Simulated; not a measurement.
# What other settings do to the phonons of SrO(001) slab, 2 layers

Aim: a phonon run on SrO(001) slab, 2 layers at the usual settings, then tests of other inputs against it.

Calculated with an electronic-structure code; DFT PBEsol, scalar-relativistic, plane waves, PAW; PAW set soft_1.

### Step 1. The structure

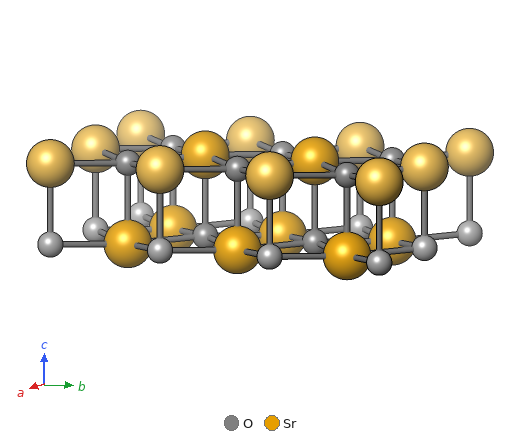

Start, viewed slightly off an axis; oxygen grey, strontium orange. 1×2×1 cells are drawn. Some periodic images of atoms are drawn too.

The cell holds 4 atoms: 2 O and 2 Sr. Its edges and angles: a = 3.535 Å, b = 3.535 Å, c = 28.960 Å, α = 90.0°, β = 90.0°, γ = 90.0°. Vacuum lies along c.

### Step 2. Zone-centre response

The cell comes from relaxations at this level that are not shown. The zone centre comes first: it holds the modes that light can see, as far as symmetry allows. The response to a homogeneous field gives the Born charges and the dielectric tensor.

input.yaml reads:

```yaml
crystal:
  lattice:
    - [2.499899403, 2.499899403, 0.0]
    - [-2.499899403, 2.499899403, 0.0]
    - [0.0, 0.0, 28.95997136]
  atoms:
    - { symbol: O, position: [0.5, 0.5, 0.2288211402] }
    - { symbol: O, position: [0.0, 0.0, 0.3091628172] }
    - { symbol: Sr, position: [0.0, 0.0, 0.2250476243] }
    - { symbol: Sr, position: [0.5, 0.5, 0.3129363331] }
  periodic: [true, true, false]
kpoints:
  mp_grid: { grid: [8, 8, 1] }
hamiltonian:
  xc: pbesol
  pseudopotentials: { kind: paw, paw: { folder: soft_1 }, xc_functional: pbe }
scf:
  occupations: { method: fixed }
output:
  eigenvalues: true
phonons:
  method: dfpt
  dielectric: true
```

The run is started by

```bash
$ dft run input.yaml --threads 8 --pin off --max-ram 16384MiB --backend cpu --events-out ev --progress --plain --runs-dir out
```

Numbers of over 12 decimals in the logs are rounded to 6 here.

The program printed:

```text
Warning: phonons.dielectric: true without phonons.rigid_motions: the static dielectric tensor ε⁰ will be withheld (ε∞, Z* and the rows of modes are given); for a crystal or a slab, whose only rigid motions are the translations, set phonons.rigid_motions: translations
Warning: crystal.symmetry: narrowed to the stabiliser of the run's FFT grids — unitary ops 16 → 8. A phonons.method: dfpt run fills in the rows of the dynamical matrix that it does not solve by its symmetry operations, which is exact only for operations that map its FFT grids onto themselves: filled in by any other, the frequencies could depend on the order in which like atoms are typed, or, by more than the grids' own error, on where the crystal sits among the grids' points. Excluded: 8 operations. The run can therefore solve more perturbations, solve them on more k-points, or both, and cost more. [rest of the remark cut]
Engine: dft, x86_64-unknown-linux-gnu
Pseudopotentials: kind: paw
Pseudopotential: O, paw, valence charge 6, recommended cutoff 420 eV (normal), soft_1/O.paw
Pseudopotential: Sr, paw, valence charge 10, recommended cutoff 420 eV (normal), soft_1/Sr.paw
Functional definition: PBEsol
  exchange = pbesol_x
  correlation = pbesol_c
Crystal: 4 atoms, lattice volume = 361.971 Å³
Basis set: ecut = 420 eV, 7013 PW (Γ), exchange–correlation on 48×48×400 points (8 copies of the dense FFT grid, shifted against one another)
Bands: 20, of which v1, the nominal top of the filled ones, is band 16 counted from 1 (15 counted from 0)
Symmetry: 16 space group operations
k-points: 21 of 64 (irreducible under 2 space group operations, time reversal used)
Non-local potential: O, projectors of the file, l = 0: 2, l = 1: 2, l = 2: 1
Non-local potential: Sr, projectors of the file, l = 0: 3, l = 1: 2, l = 2: 2
PAW form: soft (Blöchl's): semilocal exchange-correlation on the pseudo side does not see the compensation charge
PAW frozen core: O, regenerated for the run's functional, and the local potential with it (the file was generated under x = pbe(κ = 0.804, μ = 0.219515), c = pbe(β = 0.066725))
PAW frozen core: Sr, regenerated for the run's functional, and the local potential with it (the file was generated under x = pbe(κ = 0.804, μ = 0.219515), c = pbe(β = 0.066725))
PAW one-centre angular grid: O, 110 points (default); XC on 64 Gauss nodes
PAW one-centre angular grid: Sr, 110 points (default); XC on 64 Gauss nodes
Initial density: superposition of atomic densities (neutral atoms: chi_scale 0, normalization atom)
Initial wavefunctions: pseudopotential atomic-orbital guess
Functional: x = pbesol(κ = 0.804, μ = 0.123457), c = pbesol(β = 0.046)
SCF iter   1: F=—  HF=-8118.024199 eV  |F-HF|=—  |Δ(HF+E_count)|=         —  Δρ=6.27e-2  dr2=2.17e1  ethr=3.10e-3  ⟨swp⟩=12.0  Hψ=3125  notcnv=0  defer=53
preconditioner: auto → Resta (q_TF=auto, 1.821 Å⁻¹)  ε∞=1.4  [insulator: Δε(μ)=6.979 eV  Ē_g=16.338 eV  n_scr=28 (ndim 8)  ℏωp=10.3 eV  f_vac=0.709  ε∞_Penn≈1.4  vacuum switching on, ρ_ref=1.9e-2 e/Å³]
SCF iter   2: F=—  HF=-8113.617072 eV  |F-HF|=—  |Δ(HF+E_count)|=    4.41e0  Δρ=6.30e-2  dr2=1.01e1  ethr=3.10e-3  ⟨swp⟩=8.8  Hψ=2094  notcnv=0  defer=40
SCF iter   3: F=—  HF=-8111.709275 eV  |F-HF|=—  |Δ(HF+E_count)|=    1.91e0  Δρ=1.02e-2  dr2=9.18e-1  ethr=3.10e-3  ⟨swp⟩=4.6  Hψ=1316  notcnv=0  defer=41
SCF iter   4: F=—  HF=-8111.527313 eV  |F-HF|=—  |Δ(HF+E_count)|=   1.82e-1  Δρ=8.91e-3  dr2=3.37e-1  ethr=2.87e-3  ⟨swp⟩=5.8  Hψ=1360  notcnv=0  defer=39
SCF iter   5: F=—  HF=-8111.461145 eV  |F-HF|=—  |Δ(HF+E_count)|=   6.62e-2  Δρ=3.58e-3  dr2=5.38e-2  ethr=1.05e-3  ⟨swp⟩=2.1  Hψ=652  notcnv=0  defer=41
SCF iter   6: F=—  HF=-8111.452287 eV  |F-HF|=—  |Δ(HF+E_count)|=   8.86e-3  Δρ=3.71e-4  dr2=7.17e-4  ethr=1.68e-4  ⟨swp⟩=3.3  Hψ=831  notcnv=0  defer=41
SCF iter   7: F=—  HF=-8111.452202 eV  |F-HF|=—  |Δ(HF+E_count)|=   8.54e-5  Δρ=2.15e-4  dr2=1.99e-4  ethr=2.24e-6  ⟨swp⟩=4.3  Hψ=1098  notcnv=0  defer=42
SCF iter   8: F=—  HF=-8111.452156 eV  |F-HF|=—  |Δ(HF+E_count)|=   4.60e-5  Δρ=7.30e-5  dr2=1.57e-5  ethr=6.23e-7  ⟨swp⟩=2.6  Hψ=704  notcnv=0  defer=42
SCF iter   9: F=—  HF=-8111.452152 eV  |F-HF|=—  |Δ(HF+E_count)|=   4.10e-6  Δρ=2.49e-5  dr2=1.91e-6  ethr=4.92e-8  ⟨swp⟩=3.0  Hψ=891  notcnv=0  defer=42
SCF iter  10: F=—  HF=-8111.452102 eV  |F-HF|=—  |Δ(HF+E_count)|=   4.96e-5  Δρ=2.63e-6  dr2=4.94e-8  ethr=5.98e-9  ⟨swp⟩=3.3  Hψ=857  notcnv=0  defer=41
SCF iter  11: F=—  HF=-8111.452102 eV  |F-HF|=—  |Δ(HF+E_count)|=   1.39e-8  Δρ=6.35e-7  dr2=9.94e-10  ethr=1.54e-10  ⟨swp⟩=3.5  Hψ=982  notcnv=0  defer=41
SCF iter  12: F=—  HF=-8111.452102 eV  |F-HF|=—  |Δ(HF+E_count)|=  6.46e-11  Δρ=2.43e-7  dr2=2.21e-10  ethr=1.00e-12  ⟨swp⟩=25.9  Hψ=5903  notcnv=0
SCF iter  13: F=-8111.452102 eV  HF=-8111.452102 eV  |F-HF|=3.64e-12  |Δ(HF+E_count)|=  8.55e-11  Δρ=8.06e-8  dr2=1.71e-11  ethr=1.00e-12  ⟨swp⟩=10.2  Hψ=3011  notcnv=0
SCF 1 converged in 13 iterations: F = -8111.452102 eV  dr2 = 1.71e-11
  greatest PAW one-centre occupation: 0.987 electrons in one spin orbital (limit 2), on the Sr atom at site 3 (counted from 0), in its partial waves of l = 0
DFPT response loops at Γ: preconditioner auto → none (the input reference at scf.mixing.eps_inf says where Resta's filter doesn't serve); β = 0.50; Broyden in place of MSR1
── the response to a field inside a basis, on 8×8×1 k-points: an SCF that follows is theirs, and a resumed run solves both again ──
Bands: 17, of which v1, the nominal top of the filled ones, is band 16 counted from 1 (15 counted from 0)
k-points: 10 of 64 (irreducible under 8 space group operations)
Initial density: handed on by an earlier stage of this run
Initial wavefunctions: pseudopotential atomic-orbital guess (no wavefunctions were taken with the density)
Eigensolver: Dense (10 Hₖ)
SCF iter   1: F=—  HF=-8111.448683 eV  |F-HF|=—  |Δ(HF+E_count)|=         —  Δρ=9.85e-5  dr2=8.67e-6  ethr=1.00e-1
preconditioner: auto → Resta (q_TF=auto, 1.821 Å⁻¹)  ε∞=1.7  [insulator: Δε(μ)=2.304 eV  Ē_g=12.463 eV  n_scr=28 (ndim 8)  ℏωp=10.3 eV  f_vac=0.773  ε∞_Penn≈1.7  vacuum switching on, ρ_ref=1.1e-2 e/Å³]
SCF iter   2: F=—  HF=-8111.448684 eV  |F-HF|=—  |Δ(HF+E_count)|=   1.49e-6  Δρ=4.29e-5  dr2=4.51e-6  ethr=2.71e-8
SCF iter   3: F=—  HF=-8111.448685 eV  |F-HF|=—  |Δ(HF+E_count)|=   3.79e-7  Δρ=3.18e-5  dr2=1.58e-6  ethr=1.41e-8
SCF iter   4: F=-8111.448685 eV  HF=-8111.448685 eV  |F-HF|=7.72e-9  |Δ(HF+E_count)|=   2.43e-8  Δρ=2.11e-6  dr2=8.70e-9  ethr=4.93e-9
SCF 1 converged in 4 iterations: F = -8111.448685 eV  dr2 = 8.70e-9
DFPT response loops at Γ: mixed as the last ones told, above
SCF converged after 13 iterations
Free energy (F): -8111.452102 eV
Harris-Foulkes:  -8111.452102 eV  (|F-HF|=3.64e-12)
Internal energy: -8111.452102 eV  (E = F + TS)
E sigma→0 (E₀):  -8111.452102 eV
Fermi energy:    -3.316451 eV
--- Per-component energies (eV) ---
  E_band       = -478.996701
  E_kinetic    = 807.062049
  E_local      = -44261.269339  (includes V_loc(G=0)·N_el)
  E_nonlocal   = 573.729176
  E_hartree    = 21534.778234
  E_xc         = -492.589516
  E_vxc        = -497.017704  (∫ρ·V_xc dr)
  E_paw        = -5592.783647  (= ΣΔE_a)
  E_vpaw       = -171.058967  (= ΣTr[D̂ρ^β])
  E_aug_tail   = 0.001482  (compensation charges beyond the density's cutoff)
  E_ewald      = 19319.280187
  E_core_change = 0.339272  (= ΣΔE_core)
  E_smearing   = -0.000000  (= −TS)
  E_closure    = -0.000000  (closes the sum)
  Σ components = -8111.452102   (vs F -8111.452102, Δ=0.00e0)
--- Band table (eV; the first three rows and the last of 21) ---
  k-point 0: bands = [... 12 lower, -3.4514, -3.4514, -3.3165, -3.3165, -1.1520 (-1.1522°), -0.6234 (-0.6254°), 0.2899, 0.3581]
  k-point 1: bands = [... 12 lower, -3.6907, -3.6906, -3.6275, -3.5223, -0.9394 (-0.9396°), -0.4573 (-0.4591°), 0.5564, 0.7042]
  k-point 2: bands = [... 12 lower, -4.2130, -4.0251, -4.0097, -3.9734, -0.3796 (-0.3798°), 0.0385 (0.0371°), 1.1255, 1.2466]
  k-point 20: bands = [... 12 lower, -3.7830, -3.7830, -3.3919, -3.3919, 0.9257, 0.9257, 2.9960, 2.9960]
  ° read free of the cell's end (the report's vacuum.weakly_bound_levels)
--- Phonons (Γ-DFPT): 8 representative perturbations + reference, on 21 of 64 k-points (Σ response iterations 35) ---
  ASR residual: 2.252e-4 → 0.000e0 eV/Å²; symmetrization residual: 3.532e-6 eV/Å²
  The last average, over the group as it would stand without the narrowing to the FFT grids, took up to 6.789e-6 eV/Å² of the zone centre's force constants
  ASR residual per site (eV/Å²): 1.67e-4 2.05e-4 2.25e-4 2.24e-4
  Γ frequencies (cm⁻¹): 0.00 0.00 0.00 107.78 107.78 176.67 249.71 249.71 259.17 259.17 309.18 413.01
  ε∞ (high-frequency dielectric tensor):
        1.558154     0.000000     0.000000
        0.000000     1.558154     0.000000
        0.000000     0.000000     1.168550
  α∞ (the layer's polarisability for a field applied outside it; Å, Gaussian; ε∞ is over the cell's 28.960 Å):
        1.286301     0.000000     0.000000
        0.000000     1.286301     0.000000
        0.000000     0.000000     0.388434
  ε⁰ (static dielectric tensor): not given — the deck does not say what the cell's rigid motions are, and on a molecule in a box or a wire the rigid rotations would enter the sum over the modes at Γ. For a crystal or a slab, whose only rigid motions are the translations, set phonons.rigid_motions: translations.
  Born effective charges Z* (e; rows j = field, columns β = displacement):
    site 0:
        -2.51649   -0.00000   -0.00000
        -0.00000   -2.51649    0.00000
         0.00000    0.00000   -0.51090
    site 1:
        -2.51649    0.00000    0.00000
        -0.00000   -2.51649   -0.00000
        -0.00000   -0.00000   -0.51090
    site 2:
         2.51649   -0.00000    0.00000
         0.00000    2.51649   -0.00000
        -0.00000   -0.00000    0.51090
    site 3:
         2.51649   -0.00000   -0.00000
         0.00000    2.51649    0.00000
         0.00000   -0.00000    0.51090
  Z* charge neutrality: 9.048e-4 e pre-enforcement
  solved inside a basis spanned on kpoints, on 8×8×1 k-points, its susceptibility summed on 12×12×1: ε∞ is read to err by 3.1e-3, Z* by 1.2e-2 e (field_mesh: kpoints solves on kpoints); Z* is corrected for what the basis lacks
  optical modes at Γ without the LO–TO term, one row a degenerate level:
      ω (cm⁻¹)  modes    IR ((D/Å)²/amu)
        107.78      2             0.0000
        176.67      1             0.0000
        249.71      2            43.1973
        259.17      2             0.0000
        309.18      1             0.0000
        413.01      1             0.8902
```

The job ended after 67 s (8 threads of Intel Xeon at 2.70GHz, shared host; peak memory 1.3 GiB).

Numbers from this step:

```yaml
gap_on_the_k_mesh: 2.164 eV
sum_rule_residual_before_enforcement: 2.25e-4 eV/Å²
miss_of_the_charge_sum_rule: 9.05e-4 e
estimated_error_of_the_dielectric_tensor: 0.003091
estimated_error_of_the_born_charges: 0.01201 e
point_group: 4/mmm
area_per_atom: 3.125 Å²
highest_optical_mode_at_the_zone_centre_no_lo_to_term: 413.0 cm⁻¹
lowest_optical_zone_centre_mode: 107.8 cm⁻¹
largest_born_charge_third_of_the_trace: -1.848 e
```

Without the LO-TO term. Patterns of degenerate modes are one choice out of their space. Modes at Γ, with each element's share of the kinetic energy:

```
mode  frequency (cm⁻¹)  symmetry  O %  Sr %
   1               0.0  acoustic   15    85
   2               0.0  acoustic   15    85
   3               0.0  acoustic   15    85
   4             107.8        Eg    8    92
   5             107.8        Eg    8    92
   6             176.7       A1g    2    98
   7             249.7        Eu   85    15
   8             249.7        Eu   85    15
   9             259.2        Eg   92     8
  10             259.2        Eg   92     8
  11             309.2       A1g   98     2
  12             413.0       A2u   85    15
```

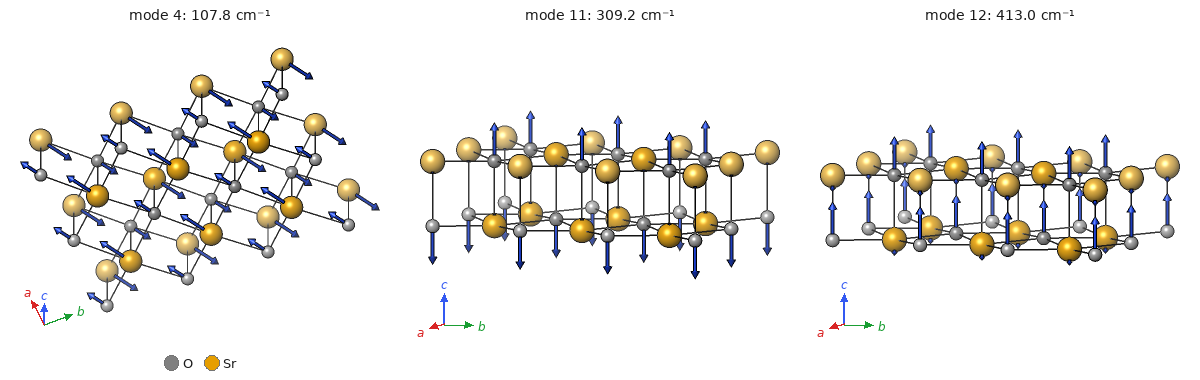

Displacement patterns of modes 4, 11 and 12 at Γ; arrows are exaggerated. 1×2×1 cells are drawn. Some periodic images of atoms are drawn too.

Before it was imposed, the acoustic sum rule was missed by 2.3e-4 eV/Å² and the charge sum rule by 9.0e-4 e. Small misses are needed for a sound result but don't prove that mesh and cutoff are converged. The lowest optical mode is real, 108 cm⁻¹.

### Step 3. Response at finite wavevector

Stability and thermal properties need the whole zone. Linear response on a 4×4×1 q mesh gives force constants as far as a supercell of that size would.

input.yaml: that of step 2 with these lines changed.

```diff
@@ -22,2 +22,7 @@
   method: dfpt
-  dielectric: true
+  dielectric: false
+  qmesh: [4, 4, 1]
+  temperatures: { t_max: 1000, t_step: 50 }
+  qpath:
+    path: [[0.0, 0.0, 0.0], [0.0, 0.5, 0.0], [0.5, 0.5, 0.0], [0.0, 0.0, 0.0]]
+    npoints: 10
```

The program printed:

```text
[...]
Crystal: 4 atoms, lattice volume = 361.971 Å³
Basis set: ecut = 420 eV, 7013 PW (Γ), exchange–correlation on 48×48×400 points (8 copies of the dense FFT grid, shifted against one another)
Bands: 20, of which v1, the nominal top of the filled ones, is band 16 counted from 1 (15 counted from 0)
Symmetry: 16 space group operations
k-points: 15 of 64 (irreducible under 8 space group operations)
[...]
SCF iter   1: F=—  HF=-8118.024967 eV  |F-HF|=—  |Δ(HF+E_count)|=         —  Δρ=6.27e-2  dr2=2.17e1  ethr=3.10e-3  ⟨swp⟩=12.2  Hψ=2315  notcnv=0  defer=35
[...]
SCF iter  13: F=-8111.452102 eV  HF=-8111.452102 eV  |F-HF|=9.09e-12  |Δ(HF+E_count)|=  1.09e-11  Δρ=3.24e-8  dr2=2.39e-12  ethr=1.00e-12  ⟨swp⟩=22.9  Hψ=3673  notcnv=0
SCF 1 converged in 13 iterations: F = -8111.452102 eV  dr2 = 2.39e-12
[...]
NSCF: frozen V_eff on 15 k-points
[...]
DFPT response loops at q = (0, 0, 0) (fractional): preconditioner auto → none (the input reference at scf.mixing.eps_inf says where Resta's filter doesn't serve); β = 0.50; Broyden in place of MSR1
[...]
SCF converged after 13 iterations
Free energy (F): -8111.452102 eV
[...]
Internal energy: -8111.452102 eV  (E = F + TS)
E sigma→0 (E₀):  -8111.452102 eV
Fermi energy:    -3.316452 eV
[...]
--- Band table (eV; the first three rows and the last of 15) ---
  k-point 0: bands = [... 12 lower, -3.4514, -3.4514, -3.3165, -3.3165, -1.1520 (-1.1522°), -0.6234 (-0.6254°), 0.2899, 0.3581]
  k-point 1: bands = [... 12 lower, -3.6907, -3.6906, -3.6275, -3.5223, -0.9394 (-0.9396°), -0.4573 (-0.4591°), 0.5564, 0.7042]
  k-point 2: bands = [... 12 lower, -4.2130, -4.0251, -4.0097, -3.9734, -0.3796 (-0.3798°), 0.0385 (0.0371°), 1.1255, 1.2466]
  k-point 14: bands = [... 12 lower, -3.7830, -3.7830, -3.3919, -3.3919, 0.9257, 0.9257, 2.9960, 2.9960]
  ° read free of the cell's end (the report's vacuum.weakly_bound_levels)
--- Phonons (Γ-DFPT): 8 representative perturbations + reference (Σ response iterations 37) ---
  ASR residual: 1.229e-4 → 0.000e0 eV/Å²; symmetrization residual: 1.763e-6 eV/Å²
[...]
ASR residual per site (eV/Å²): 4.24e-5 8.07e-5 1.22e-4 1.23e-4
[...]
--- Phonons (arbitrary-q DFPT): 6 irreducible q on the 4×4×1 mesh ---
  q = [0.0000, 0.0000, 0.0000] (star 1, of the zone-centre solve; hermiticity 3.70e-7, symmetrization 2.40e-14, taken by the last average 6.89e-7): 0.00 0.00 0.00 107.78 107.78 176.67 249.71 249.71 259.17 259.17 309.18 413.01
  q = [0.0000, 0.2500, 0.0000] (star 4, 8 solved perturbations in 416 linear systems a pass and spin channel, the states on 64 of 64 k-point pairs; hermiticity 3.27e-7, symmetrization 2.05e-10, taken by the last average 9.19e-7): 50.41 76.36 115.09 125.54 173.28 176.27 264.04 276.57 282.37 284.03 413.80 450.58
[...]
q = [0.2500, 0.2500, 0.0000] (star 4, 12 solved perturbations on 36 of 64 k-point pairs; hermiticity 2.72e-7, symmetrization 2.17e-10, taken by the last average 6.86e-7): 64.36 107.38 135.84 159.48 163.88 181.05 261.33 268.56 273.03 295.26 391.22 420.48
[...]
sum rule: each row above includes the acoustic sum rule's correction from the zone centre's row sums; it moved no ω² by more than (1.17 cm⁻¹)²
  mesh force constants: q→R imaginary residual 2.21e-18; ASR residual 1.229e-4 → 0.000e0 eV/Å²; symmetrization residual 2.665e-15 eV/Å²
  interpolated dispersion: 31 rows × 12 modes
  density of states and harmonic sums: on the 20×20×1 q-mesh, interpolated from the force constants of a 4×4×1 supercell (no non-analytic term)
  largest difference from the sums on the solved wave vectors: F 4.63e-2 eV, S 6.00e-5 and C_V 1.38e-5 eV/K
  zero-point energy: 0.167631 eV/cell   skipped modes (ω ≤ 0): 5, of them read as no rigid motion or as one in doubt: 2 (2.000e-2 modes/cell left out, lowest -3.73 cm⁻¹)   left out of the sums: 2.29e-3 of the cell's modes: C_V's classical limit lies that fraction below 3 k_B per atom; for a crystal, a wire or a layer, F and S can be off by more, and a phonons.interpolated_qmesh denser along its periods is the remedy for the sampling
```

It took 5 min on 8 threads; peak memory 1.7 GiB.

Numbers from this step:

```
sum-rule residual before enforcement                       : 1.23e-4 eV/Å²
lowest frequency on the path                               : -3.731 cm⁻¹
highest frequency on the path or at a solved wavevector    : 474.6 cm⁻¹
mean frequency                                             : 225.7 cm⁻¹
lowest mode on the q mesh (acoustic modes at Γ apart)      : 50.41 cm⁻¹
zero-point energy per atom                                 : 41.91 meV
heat capacity at 300 K                                     : 22.23 J/(mol atoms K)
vibrational entropy at 300 K                               : 27.84 J/(mol atoms K)
edges of the widest gap between branches, on path and mesh : 214.1, 248.7 cm⁻¹
```

Frequencies (cm⁻¹) solved at each irreducible wavevector; negative means imaginary. Frequencies by wavevector, by row:

```
q in reciprocal lattice units  star  mode 1  mode 2  mode 3  mode 4  mode 10  mode 11  mode 12
                        0 0 0     1       0       0       0   107.8    259.2    309.2      413
                     0 0.25 0     4    50.4    76.4   115.1   125.5      284    413.8    450.6
                     0 -0.5 0     2     108     108   110.8   110.8    303.4    438.9    438.9
                  0.25 0.25 0     4    64.4   107.4   135.8   159.5    295.3    391.2    420.5
                  0.25 -0.5 0     4   105.6   105.6     141     141    299.3    383.4    383.4
                  -0.5 -0.5 0     1   105.1   105.1   148.5   148.5    280.3    316.2    316.2
```

Symmetry leaves 6 wavevectors to solve. The lowest mode among them, the acoustic zeros apart, lies at q = (0, 0.25, 0) and is real, 50.4 cm⁻¹.

[end of part 1 of 2]

[Logs are printed without paths, hosts, clocks, repeated set-up lines and the standing remarks that a program may print on its own settings, such as how far it seeks lower states.]

[Hosts, paths, dates, database ids (printed as entryN), source tags and the programs' standing remarks are cut or masked in the printed files.]
